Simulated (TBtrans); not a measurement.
# Naphthalenedithiol-26 between adatoms on two Au(111) faces, 3 x 3 cell: one junction, two ways to compute it

The conductance of naphthalenedithiol-26 between adatoms on two Au(111) faces, 3 x 3 cell, counted for one cell of the surface net, at zero bias, for electrons of each energy, on one geometry (PBE, SIESTA), by DZP basis; SZP basis. SZ, SZP and DZP are atomic-orbital bases of growing size. The atoms stand where they were built, without relaxation. Spin–orbit coupling is left out. Both spins are treated alike.

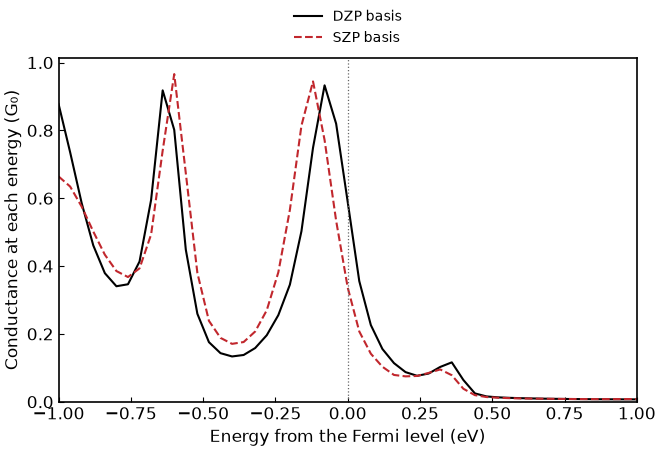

```
      run  conductance at the Fermi level (G₀ = 2e²/h)
DZP basis                                        0.589
SZP basis                                        0.337
```

At the Fermi level the largest conductance, 0.589 G₀ (DZP basis), is 1.7 times the smallest, 0.337 G₀ (SZP basis). Over the whole window the curves differ from the first one by 0.11 (root mean square). The largest difference from the first one anywhere in the window is 0.31 G₀. Peaks and dips narrower than the step between energies can be missed or misdrawn.

Measured cost of this study's runs, whether or not they are used above (TBtrans, transmission, PBE, H3Au37C5S, 92 atoms, k-mesh 4×4×2, transverse mesh 4×4), all on 4 MPI ranks of Arm Neoverse V1, shared host:

| basis | wall time |
| --- | --- |
| DZP | 29 min |
| SZP | 9.7 min |

Each time is that of one step. Some steps read the files of earlier runs, which need not all be listed here.
